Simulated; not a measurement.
# A two-dimensional sheet of AlN of the honeycomb type: a line through an energy map

How does the energy of a two-dimensional sheet of AlN of the honeycomb type (2 atoms in the cell) vary with lattice constant a of the sheet (both vectors scaled alike), at buckling: height of Al1 above N2 = 0.857 Å?

Computed with an electronic-structure code (DFT r2SCAN, scalar-relativistic, plane waves, PAW, unless a step's input says otherwise).

29 further runs of the same task are left out: 29 set aside as unsound or not needed.

## (1) The starting structure

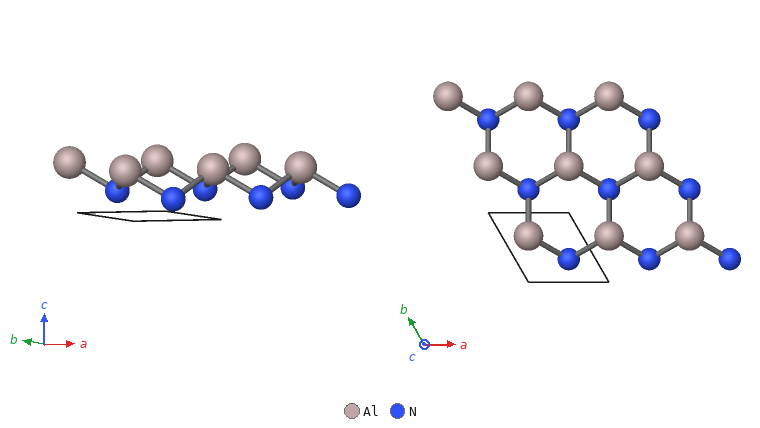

Start, viewed from the side (left, normal up) and from above (right); aluminium light grey, nitrogen blue; 3×3 surface cells (two deep in side views), with atoms on the cell's edges repeated; the outline under the slab is one cell, and the vacuum is left out.

As a file:

```cif
data_structure
_symmetry_space_group_name_H-M 'P 1'
_symmetry_Int_Tables_number 1
_cell_length_a 2.9100
_cell_length_b 2.9100
_cell_length_c 28.0000
_cell_angle_alpha 90.000
_cell_angle_beta 90.000
_cell_angle_gamma 120.000
_cell_volume 205.34
loop_
_atom_site_label
_atom_site_type_symbol
_atom_site_fract_x
_atom_site_fract_y
_atom_site_fract_z
_atom_site_occupancy
Al1 Al 0.33333 0.66667 0.51530 1
N1 N 0.66667 0.33333 0.48470 1
```

This is the geometry of the first run shown, built on a cell relaxed beforehand with the same method.

## (2) Plan of the line

Atoms count from 1 in the order of the input.

The lattice constant and the buckling of a sheet are varied, nothing relaxed.

The axes are (1) lattice constant a of the sheet (both vectors scaled alike): 8 values from 2.91 to 3.26 Å; (2) buckling: height of Al1 above N2: 8 values from 0.000 to 1.000 Å.

Nothing else is relaxed. Points are written as (first, second).

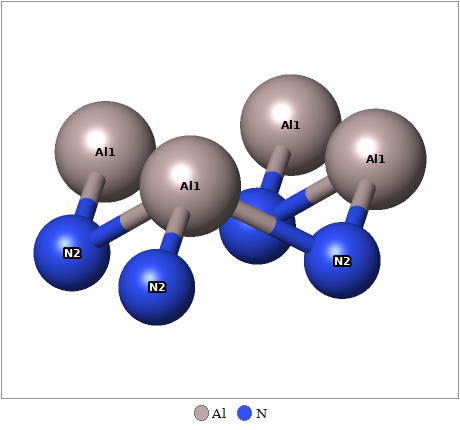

The geometry at (2.91 Å, 0.857 Å).

## (3) The run at (2.91 Å, 0.857 Å)

Along c the cell is not periodic, so the sheet has no images above or below.

The input, input.yaml:

```yaml
crystal:
  lattice:
    - [2.91, 0.0, 0.0]
    - [-1.455, 2.520133925, 0.0]
    - [0.0, 0.0, 28.0]
  atoms:
    - { symbol: Al, position: [0.3333333333, 0.6666666667, 0.5153035714] }
    - { symbol: "N", position: [0.6666666667, 0.3333333333, 0.4846964286] }
  periodic: [true, true, false]
basis:
  ecutwfc: 500
kpoints:
  mp_grid: { grid: [9, 9, 1] }
hamiltonian:
  xc: r2scan
scf:
  occupations: { method: gaussian, width: 0.02 }
output:
  forces: true
  stress: true
  eigenvalues: true
```

Run with:

```bash
$ dft run input.yaml --threads 4 --pin off --max-ram 12288MiB --backend cpu --events-out ev --progress --plain --runs-dir out
```

The log of the run:

```text
Warning: RAYON_NUM_THREADS=4 ignored (pool sized by the plan → 4); use --threads N
Engine: dft, x86_64-unknown-linux-gnu
Pseudopotentials: kind: paw
Pseudopotential: Al, paw, valence charge 3, recommended cutoff 500 eV (meta_gga), Al.paw
Pseudopotential: N, paw, valence charge 5, recommended cutoff 500 eV (meta_gga), N.paw
Functional definition: r2SCAN
  parameter k0 = 0.174
  parameter k1 = 0.065
  parameter a1 = 4.9479
  exchange = r2scan_x(k0 = k0, k1 = k1, a1 = a1)
  correlation = r2scan_c
Crystal: 2 atoms, lattice volume = 205.341 Å³
Basis set: ecut = 500 eV, 5215 PW (Γ), exchange–correlation on 96×96×864 points (64 copies of the dense FFT grid, shifted against one another)
Bands: 8, of which v1, the nominal top of the filled ones, is band 4 counted from 1 (3 counted from 0)
Symmetry: 6 space group operations
Space group: P3m1 (ITA 156), of the structure as read, at distance tolerance 5.9e-5 Å
k-points: 12 of 81 (time reversal used)
Non-local potential: Al, projectors of the file, l = 0: 2, l = 1: 2, l = 2: 1
Non-local potential: N, projectors of the file, l = 0: 2, l = 1: 2, l = 2: 1
PAW form: soft (Blöchl's): semilocal exchange-correlation on the pseudo side does not see the compensation charge
PAW frozen core: Al, regenerated for the run's functional (the file was generated under x = pbe(κ = 0.804, μ = 0.2195149727645171), c = pbe(β = 0.06672455060314922))
PAW frozen core: N, regenerated for the run's functional (the file was generated under x = pbe(κ = 0.804, μ = 0.2195149727645171), c = pbe(β = 0.06672455060314922))
PAW one-centre angular grid: Al, 302 points (default); XC on 160 Gauss nodes
PAW one-centre angular grid: N, 302 points (default); XC on 160 Gauss nodes
Initial density: superposition of atomic densities (neutral atoms: chi_scale 0, normalization atom), corrected by the library's trained network
Initial wavefunctions: pseudopotential atomic-orbital guess
Functional: x = r2scan, c = r2scan; τ floored in thin density (d = 2e-4 eV/Å³)
SCF iter   1: F=—  HF=-924.851440 eV  |F-HF|=—  |Δ(HF+E_count)|=         —  Δρ=8.53e-3  dr2=6.87e-1  dr2_τ=1.33e-1  ethr=1.77e-3  ⟨swp⟩=11.9  Hψ=1285  notcnv=0
preconditioner: auto → none  [insulator: Δε(μ)=0.223 eV  Ē_g=11.143 eV  σ=0.020 eV  W_gap=1.00  n_scr=14 (ndim 8)  ℏωp=7.3 eV  f_vac=0.796  D(μ)=0.00/eV (n_scr^D=0)  ε∞_Penn≈1.4]
SCF iter   2: F=—  HF=-925.646154 eV  |F-HF|=—  |Δ(HF+E_count)|=   7.95e-1  Δρ=2.94e-2  dr2=1.04e1  dr2_τ=1.77e-1  ethr=1.77e-3  ⟨swp⟩=4.0  Hψ=362  notcnv=0  recentre
preconditioner: auto → LDOS  [insulator: Δε(μ)=0.181 eV  Ē_g=8.766 eV  σ=0.020 eV  W_gap=0.57  n_scr=14 (ndim 8)  ℏωp=7.3 eV  f_vac=0.803  D(μ)=11.99/eV (n_scr^D=142)  ε∞_Penn≈1.7  β→1.0]
SCF iter   3: F=—  HF=-924.843660 eV  |F-HF|=—  |Δ(HF+E_count)|=   8.02e-1  Δρ=4.30e-3  dr2=1.12e-1  dr2_τ=3.98e-4  ethr=1.77e-3  ⟨swp⟩=4.4  Hψ=376  notcnv=0  defer=1
SCF iter   4: F=—  HF=-924.825482 eV  |F-HF|=—  |Δ(HF+E_count)|=   1.82e-2  Δρ=1.08e-3  dr2=4.87e-3  dr2_τ=2.02e-4  ethr=1.40e-3  ⟨swp⟩=3.6  Hψ=258  notcnv=0  defer=1
SCF iter   5: F=—  HF=-924.827611 eV  |F-HF|=—  |Δ(HF+E_count)|=   2.13e-3  Δρ=1.00e-3  dr2=5.10e-3  dr2_τ=1.04e-4  ethr=6.08e-5  ⟨swp⟩=4.7  Hψ=281  notcnv=0  defer=1
SCF iter   6: F=—  HF=-924.827811 eV  |F-HF|=—  |Δ(HF+E_count)|=   2.01e-4  Δρ=4.42e-4  dr2=9.60e-4  dr2_τ=2.29e-5  ethr=6.08e-5  ⟨swp⟩=4.7  Hψ=229  notcnv=0
SCF iter   7: F=—  HF=-924.827879 eV  |F-HF|=—  |Δ(HF+E_count)|=   6.73e-5  Δρ=2.70e-4  dr2=3.95e-4  dr2_τ=4.24e-6  ethr=1.20e-5  ⟨swp⟩=4.1  Hψ=222  notcnv=0
SCF iter   8: F=—  HF=-924.827835 eV  |F-HF|=—  |Δ(HF+E_count)|=   4.33e-5  Δρ=4.69e-5  dr2=1.17e-5  dr2_τ=1.01e-7  ethr=4.94e-6  ⟨swp⟩=2.7  Hψ=147  notcnv=0
SCF iter   9: F=—  HF=-924.827841 eV  |F-HF|=—  |Δ(HF+E_count)|=   5.07e-6  Δρ=7.60e-6  dr2=4.04e-7  dr2_τ=6.42e-9  ethr=1.46e-7  ⟨swp⟩=2.6  Hψ=191  notcnv=0
SCF iter  10: F=-924.827841 eV  HF=-924.827841 eV  |F-HF|=2.11e-8  |Δ(HF+E_count)|=   1.50e-8  Δρ=3.79e-6  dr2=6.78e-8  dr2_τ=3.11e-9  ethr=1.25e-9  ⟨swp⟩=11.8  Hψ=747  notcnv=0
SCF 1 converged in 10 iterations: F = -924.827841 eV  dr2 = 6.78e-8
SCF converged after 10 iterations
Free energy (F): -924.827841 eV
Harris-Foulkes:  -924.827841 eV  (|F-HF|=2.11e-8)
Internal energy: -924.827473 eV  (E = F + TS)
E sigma→0 (E₀):  -924.827657 eV
Entropy (-TS):   -0.000368 eV (-0.184 meV/atom)
Fermi energy:    -4.987693 eV
--- Per-component energies (eV) ---
  E_band       = -84.884368
  E_kinetic    = 153.050877
  E_local      = -5167.181900  (includes V_loc(G=0)·N_el)
  E_nonlocal   = 55.716258
  E_hartree    = 2502.288017
  E_xc         = -95.591131
  E_vxc        = -115.202429  (∫ρ·V_xc dr)
  E_paw        = -601.689201  (= ΣΔE_a)
  E_vpaw       = -22.539600  (= ΣTr[D̂ρ^β])
  E_aug_tail   = 0.000016  (compensation charges beyond the density's cutoff)
  E_vtau       = 6.693447  (kinetic-family band-sum trace: ∫τ·v_τ [+ j·A + Jᵃ·Aᵃ] dr)
  E_ewald      = 2228.669263
  E_core_change = -0.089673  (= ΣΔE_core)
  E_smearing   = -0.000368  (= −TS)
  E_closure    = -0.000000  (closes the sum)
  Σ components = -924.827841   (vs F -924.827841, Δ=0.00e0)
--- Forces (eV/Å), atoms counted from 1 ---
  atom   1  Al    -0.00000000    -0.00000000    -5.30796918
  atom   2  N      0.00000000     0.00000000     5.30824092
  max |Σ_I F_I| component: 2.72e-4 eV/Å
--- 2D stress c σ (N/m, compression-positive) ---
        5.437591       0.000000       0.000000
        0.000000       5.437591       0.000000
        0.000000       0.000000       0.000000
  P = ½ c Tr σ = 5.4376 N/m
--- Band table (eV; the first three rows and the last of 12) ---
  k-point 0: bands = ["-20.5706", "-10.3900", "-5.2703", "-4.9858", "-4.9858", "-2.3055 (-2.3396°)", "-1.5427", "-0.3058"]
  k-point 1: bands = ["-20.4017", "-10.1591", "-5.8262", "-5.1279", "-4.9580", "-2.0127 (-2.0469°)", "-1.2490", "-0.0084"]
  k-point 2: bands = ["-19.9345", "-9.5405", "-7.2865", "-5.4637", "-4.4813", "-1.1612 (-1.1892°)", "-0.3933", "0.8393"]
  k-point 11: bands = ["-18.4868", "-9.0623", "-8.9335", "-6.4250", "-1.8319", "-1.2333", "1.1183", "5.1372"]
  ° read free of the cell's end (the report's vacuum.weakly_bound_levels)
```

Run time: 2.3 s. Hardware: 4 threads of Intel Xeon 6975P-C (Granite Rapids), shared host; peak memory 0.89 GiB.

This gives work function 2.71 eV (top face), 7.26 eV (bottom face).

## (4) Grid point (2.96 Å, 0.857 Å)

input.yaml, as its differences from that of step 3:

```diff
@@ -2,4 +2,4 @@
   lattice:
-    - [2.91, 0.0, 0.0]
-    - [-1.455, 2.520133925, 0.0]
+    - [2.96, 0.0, 0.0]
+    - [-1.48, 2.5634351952, 0.0]
     - [0.0, 0.0, 28.0]
```

Run with:

```bash
$ dft run input.yaml --threads 4 --pin off --max-ram 12288MiB --backend cpu --events-out ev --progress --plain --runs-dir out
```

The log of the run:

```text
[... 39 lines left out ...]
SCF 1 converged in 10 iterations: F = -924.890746 eV  dr2 = 3.07e-9
SCF converged after 10 iterations
Free energy (F): -924.890746 eV
Harris-Foulkes:  -924.890746 eV  (|F-HF|=1.03e-9)
Internal energy: -924.890467 eV  (E = F + TS)
E sigma→0 (E₀):  -924.890606 eV
Entropy (-TS):   -0.000279 eV (-0.139 meV/atom)
Fermi energy:    -5.072652 eV
--- Per-component energies (eV) ---
  E_band       = -84.416275
  E_kinetic    = 151.540566
  E_local      = -5003.274050  (includes V_loc(G=0)·N_el)
  E_nonlocal   = 55.389461
  E_hartree    = 2421.069856
  E_xc         = -95.142540
  E_vxc        = -114.611180  (∫ρ·V_xc dr)
  E_paw        = -601.457415  (= ΣΔE_a)
  E_vpaw       = -22.286472  (= ΣTr[D̂ρ^β])
  E_aug_tail   = 0.000016  (compensation charges beyond the density's cutoff)
  E_vtau       = 6.684836  (kinetic-family band-sum trace: ∫τ·v_τ [+ j·A + Jᵃ·Aᵃ] dr)
  E_ewald      = 2147.073311
  E_core_change = -0.089673  (= ΣΔE_core)
  E_smearing   = -0.000279  (= −TS)
  E_closure    = -0.000000  (closes the sum)
  Σ components = -924.890746   (vs F -924.890746, Δ=0.00e0)
--- Forces (eV/Å), atoms counted from 1 ---
  atom   1  Al    -0.00000000    -0.00000000    -5.51111742
  atom   2  N      0.00000000     0.00000000     5.51110907
  max |Σ_I F_I| component: 8.35e-6 eV/Å
--- 2D stress c σ (N/m, compression-positive) ---
        2.540999       0.000000       0.000000
        0.000000       2.540999       0.000000
        0.000000       0.000000       0.000000
  P = ½ c Tr σ = 2.5410 N/m
--- Band table (eV; the first three rows and the last of 12) ---
  k-point 0: bands = ["-20.3616", "-10.2214", "-5.1589", "-5.0727", "-5.0727", "-2.2685 (-2.3063°)", "-1.5134", "-0.2822"]
  k-point 1: bands = ["-20.2031", "-10.0030", "-5.8606", "-5.2092", "-4.8810", "-1.9849 (-2.0231°)", "-1.2285", "0.0082"]
  k-point 2: bands = ["-19.7663", "-9.4292", "-7.2590", "-5.5321", "-4.4174", "-1.1612 (-1.1928°)", "-0.4014", "0.8301"]
  k-point 11: bands = ["-18.4310", "-8.9380", "-8.9161", "-6.3928", "-2.0123", "-1.2148", "1.0560", "4.9430"]
  ° read free of the cell's end (the report's vacuum.weakly_bound_levels)
```

Wall time 2.4 s (4 threads of Intel Xeon 6975P-C (Granite Rapids), shared host); peak memory 0.9 GiB.

This gives work function 2.82 eV (top face), 7.32 eV (bottom face).

## (5) Point (3.11 Å, 0.857 Å)

input.yaml, as its differences from that of step 4:

```diff
@@ -2,4 +2,4 @@
   lattice:
-    - [2.96, 0.0, 0.0]
-    - [-1.48, 2.5634351952, 0.0]
+    - [3.11, 0.0, 0.0]
+    - [-1.555, 2.6933390058, 0.0]
     - [0.0, 0.0, 28.0]
```

Run with:

```bash
$ dft run input.yaml --threads 4 --pin off --max-ram 12288MiB --backend cpu --events-out ev --progress --plain --runs-dir out
```

The log of the run:

```text
[... 38 lines left out ...]
SCF 1 converged in 9 iterations: F = -924.849332 eV  dr2 = 5.27e-9
SCF converged after 9 iterations
Free energy (F): -924.849332 eV
Harris-Foulkes:  -924.849332 eV  (|F-HF|=2.27e-9)
Internal energy: -924.849332 eV  (E = F + TS)
E sigma→0 (E₀):  -924.849332 eV
Fermi energy:    -5.025033 eV
--- Per-component energies (eV) ---
  E_band       = -82.657258
  E_kinetic    = 147.530831
  E_local      = -4559.422968  (includes V_loc(G=0)·N_el)
  E_nonlocal   = 54.625153
  E_hartree    = 2201.276602
  E_xc         = -93.899316
  E_vxc        = -112.972388  (∫ρ·V_xc dr)
  E_paw        = -600.864013  (= ΣΔE_a)
  E_vpaw       = -21.633380  (= ΣTr[D̂ρ^β])
  E_aug_tail   = 0.000016  (compensation charges beyond the density's cutoff)
  E_vtau       = 6.664024  (kinetic-family band-sum trace: ∫τ·v_τ [+ j·A + Jᵃ·Aᵃ] dr)
  E_ewald      = 1925.994036
  E_core_change = -0.089673  (= ΣΔE_core)
  E_smearing   = -0.000000  (= −TS)
  E_closure    = 0.000000  (closes the sum)
  Σ components = -924.849332   (vs F -924.849332, Δ=0.00e0)
--- Forces (eV/Å), atoms counted from 1 ---
  atom   1  Al     0.00000000     0.00000000    -5.86818248
  atom   2  N      0.00000000     0.00000000     5.86813414
  max |Σ_I F_I| component: 4.83e-5 eV/Å
--- 2D stress c σ (N/m, compression-positive) ---
       -3.855813       0.000000       0.000000
        0.000000      -3.855813       0.000000
        0.000000       0.000000       0.000000
  P = ½ c Tr σ = -3.8558 N/m
--- Band table (eV; the first three rows and the last of 12) ---
  k-point 0: bands = ["-19.7433", "-9.7232", "-5.2274", "-5.2274", "-4.8233", "-2.0929", "-1.4054", "-0.2039"]
  k-point 1: bands = ["-19.6130", "-9.5407", "-5.9016", "-5.3492", "-4.6083", "-1.8334", "-1.1418", "0.0743"]
  k-point 2: bands = ["-19.2574", "-9.0970", "-7.0993", "-5.6377", "-4.2059", "-1.0831", "-0.3902", "0.8339"]
  k-point 11: bands = ["-18.2106", "-8.8096", "-8.5365", "-6.2405", "-2.4455", "-1.1235", "0.9166", "4.4940"]
```

It took 2.6 s on 4 threads of Intel Xeon 6975P-C (Granite Rapids), shared host; peak memory 0.9 GiB.

This gives gap on the mesh 0.40 eV (a mesh can miss band crossings, so it may be none).

## (6) Point (3.16 Å, 0.857 Å)

input.yaml, as its differences from that of step 5:

```diff
@@ -2,4 +2,4 @@
   lattice:
-    - [3.11, 0.0, 0.0]
-    - [-1.555, 2.6933390058, 0.0]
+    - [3.16, 0.0, 0.0]
+    - [-1.58, 2.7366402759, 0.0]
     - [0.0, 0.0, 28.0]
```

Run with:

```bash
$ dft run input.yaml --threads 4 --pin off --max-ram 12288MiB --backend cpu --events-out ev --progress --plain --runs-dir out
```

The log of the run:

```text
Warning: RAYON_NUM_THREADS=4 ignored (pool sized by the plan → 4); use --threads N
Engine: dft, x86_64-unknown-linux-gnu
Pseudopotentials: kind: paw
Pseudopotential: Al, paw, valence charge 3, recommended cutoff 500 eV (meta_gga), Al.paw
Pseudopotential: N, paw, valence charge 5, recommended cutoff 500 eV (meta_gga), N.paw
Functional definition: r2SCAN
  parameter k0 = 0.174
  parameter k1 = 0.065
  parameter a1 = 4.9479
  exchange = r2scan_x(k0 = k0, k1 = k1, a1 = a1)
  correlation = r2scan_c
Crystal: 2 atoms, lattice volume = 242.138 Å³
Basis set: ecut = 500 eV, 6103 PW (Γ), exchange–correlation on 96×96×864 points (64 copies of the dense FFT grid, shifted against one another)
Bands: 8, of which v1, the nominal top of the filled ones, is band 4 counted from 1 (3 counted from 0)
Symmetry: 6 space group operations
Space group: P3m1 (ITA 156), of the structure as read, at distance tolerance 6.2e-5 Å
k-points: 12 of 81 (time reversal used)
Non-local potential: Al, projectors of the file, l = 0: 2, l = 1: 2, l = 2: 1
Non-local potential: N, projectors of the file, l = 0: 2, l = 1: 2, l = 2: 1
PAW form: soft (Blöchl's): semilocal exchange-correlation on the pseudo side does not see the compensation charge
PAW frozen core: Al, regenerated for the run's functional (the file was generated under x = pbe(κ = 0.804, μ = 0.2195149727645171), c = pbe(β = 0.06672455060314922))
PAW frozen core: N, regenerated for the run's functional (the file was generated under x = pbe(κ = 0.804, μ = 0.2195149727645171), c = pbe(β = 0.06672455060314922))
PAW one-centre angular grid: Al, 302 points (default); XC on 160 Gauss nodes
PAW one-centre angular grid: N, 302 points (default); XC on 160 Gauss nodes
Initial density: superposition of atomic densities (neutral atoms: chi_scale 0, normalization atom), corrected by the library's trained network
Initial wavefunctions: pseudopotential atomic-orbital guess
Functional: x = r2scan, c = r2scan; τ floored in thin density (d = 2e-4 eV/Å³)
SCF iter   1: F=—  HF=-924.772631 eV  |F-HF|=—  |Δ(HF+E_count)|=         —  Δρ=5.67e-3  dr2=3.59e-1  dr2_τ=7.07e-2  ethr=1.77e-3  ⟨swp⟩=10.6  Hψ=1165  notcnv=0
preconditioner: auto → none  [insulator: Δε(μ)=0.894 eV  Ē_g=10.334 eV  σ=0.020 eV  W_gap=1.00  n_scr=12 (ndim 8)  ℏωp=6.7 eV  f_vac=0.792  D(μ)=0.00/eV (n_scr^D=0)  ε∞_Penn≈1.4]
SCF iter   2: F=—  HF=-925.077718 eV  |F-HF|=—  |Δ(HF+E_count)|=   3.05e-1  Δρ=1.77e-2  dr2=2.93e0  dr2_τ=6.68e-2  ethr=1.77e-3  ⟨swp⟩=3.5  Hψ=330  notcnv=0  recentre
preconditioner: auto → LDOS  [metal: Δε(μ)=0.000 eV  Ē_g=8.740 eV  σ=0.020 eV  W_gap=0.00  n_scr=12 (ndim 8)  ℏωp=6.7 eV  f_vac=0.803  D(μ)=1.39/eV (n_scr^D=8)  β→1.0]
SCF iter   3: F=—  HF=-924.776224 eV  |F-HF|=—  |Δ(HF+E_count)|=   3.01e-1  Δρ=2.91e-3  dr2=6.32e-2  dr2_τ=2.29e-4  ethr=1.77e-3  ⟨swp⟩=5.0  Hψ=331  notcnv=0
SCF iter   4: F=—  HF=-924.769416 eV  |F-HF|=—  |Δ(HF+E_count)|=   6.81e-3  Δρ=5.87e-4  dr2=1.14e-3  dr2_τ=4.05e-5  ethr=7.90e-4  ⟨swp⟩=2.5  Hψ=254  notcnv=0
SCF iter   5: F=—  HF=-924.769787 eV  |F-HF|=—  |Δ(HF+E_count)|=   3.71e-4  Δρ=2.02e-4  dr2=1.04e-4  dr2_τ=1.94e-6  ethr=1.42e-5  ⟨swp⟩=4.2  Hψ=230  notcnv=0
SCF iter   6: F=—  HF=-924.769813 eV  |F-HF|=—  |Δ(HF+E_count)|=   2.60e-5  Δρ=7.90e-5  dr2=2.58e-5  dr2_τ=9.80e-7  ethr=1.30e-6  ⟨swp⟩=2.7  Hψ=207  notcnv=0
SCF iter   7: F=—  HF=-924.769814 eV  |F-HF|=—  |Δ(HF+E_count)|=   8.65e-7  Δρ=2.08e-5  dr2=2.42e-6  dr2_τ=1.48e-8  ethr=3.22e-7  ⟨swp⟩=2.2  Hψ=128  notcnv=0
SCF iter   8: F=—  HF=-924.769813 eV  |F-HF|=—  |Δ(HF+E_count)|=   1.39e-7  Δρ=6.19e-6  dr2=1.12e-7  dr2_τ=2.30e-9  ethr=3.03e-8  ⟨swp⟩=2.2  Hψ=130  notcnv=0
SCF iter   9: F=-924.769813 eV  HF=-924.769813 eV  |F-HF|=9.36e-11  |Δ(HF+E_count)|=   1.28e-8  Δρ=1.18e-6  dr2=3.60e-9  dr2_τ=1.44e-10  ethr=1.25e-9  ⟨swp⟩=9.8  Hψ=638  notcnv=0
SCF 1 converged in 9 iterations: F = -924.769813 eV  dr2 = 3.60e-9
SCF converged after 9 iterations
Free energy (F): -924.769813 eV
Harris-Foulkes:  -924.769813 eV  (|F-HF|=9.36e-11)
Internal energy: -924.769813 eV  (E = F + TS)
E sigma→0 (E₀):  -924.769813 eV
Fermi energy:    -5.036909 eV
--- Per-component energies (eV) ---
  E_band       = -82.458731
  E_kinetic    = 146.298093
  E_local      = -4425.232483  (includes V_loc(G=0)·N_el)
  E_nonlocal   = 54.427686
  E_hartree    = 2134.633120
  E_xc         = -93.492079
  E_vxc        = -112.440351  (∫ρ·V_xc dr)
  E_paw        = -600.687834  (= ΣΔE_a)
  E_vpaw       = -21.437479  (= ΣTr[D̂ρ^β])
  E_aug_tail   = 0.000016  (compensation charges beyond the density's cutoff)
  E_vtau       = 6.661075  (kinetic-family band-sum trace: ∫τ·v_τ [+ j·A + Jᵃ·Aᵃ] dr)
  E_ewald      = 1859.373341
  E_core_change = -0.089673  (= ΣΔE_core)
  E_smearing   = -0.000000  (= −TS)
  E_closure    = 0.000000  (closes the sum)
  Σ components = -924.769813   (vs F -924.769813, Δ=0.00e0)
--- Forces (eV/Å), atoms counted from 1 ---
  atom   1  Al    -0.00000000    -0.00000000    -5.85916617
  atom   2  N      0.00000000     0.00000000     5.85913413
  max |Σ_I F_I| component: 3.20e-5 eV/Å
--- 2D stress c σ (N/m, compression-positive) ---
       -5.480491       0.000000       0.000000
        0.000000      -5.480491       0.000000
        0.000000       0.000000       0.000000
  P = ½ c Tr σ = -5.4805 N/m
--- Band table (eV; the first three rows and the last of 12) ---
  k-point 0: bands = ["-19.6061", "-9.6062", "-5.3141", "-5.3141", "-4.7602", "-2.0510", "-1.3694", "-0.1909"]
  k-point 1: bands = ["-19.4843", "-9.4357", "-5.9576", "-5.4314", "-4.5589", "-1.7977", "-1.1105", "0.0885"]
  k-point 2: bands = ["-19.1529", "-9.0357", "-7.0875", "-5.7097", "-4.1779", "-1.0697", "-0.3793", "0.8344"]
  k-point 11: bands = ["-18.1885", "-8.8220", "-8.4589", "-6.2296", "-2.5981", "-1.1288", "0.8464", "4.3408"]
```

Run time: 2.3 s. Hardware: 4 threads of Intel Xeon 6975P-C (Granite Rapids), shared host; peak memory 0.9 GiB.

Read from this run: gap on the mesh 0.55 eV (a mesh can miss band crossings, so it may be none).

[end of part 1 of 2]
